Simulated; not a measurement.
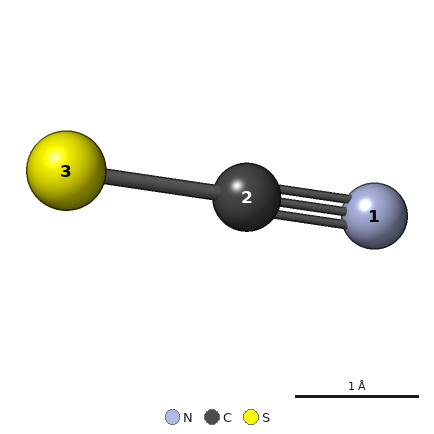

Atoms carry their numbers in the input. The species has charge −1 and is a spin singlet. Computed geometry: PBE0-D4/def2-TZVPD optimisation.

Which atoms are bonded, and how long are the bonds?

```json
{"bond": "N1–C2", "length (Å)": "1.171", "order": "triple"}
{"bond": "C2–S3", "length (Å)": "1.653", "order": "single"}
```

The PBE0-D4/def2-TZVPD relaxation behind this (3 atoms in its input) took 6.5 s on 2 threads of AMD EPYC 7R13. The host was shared, and the program was a development build.
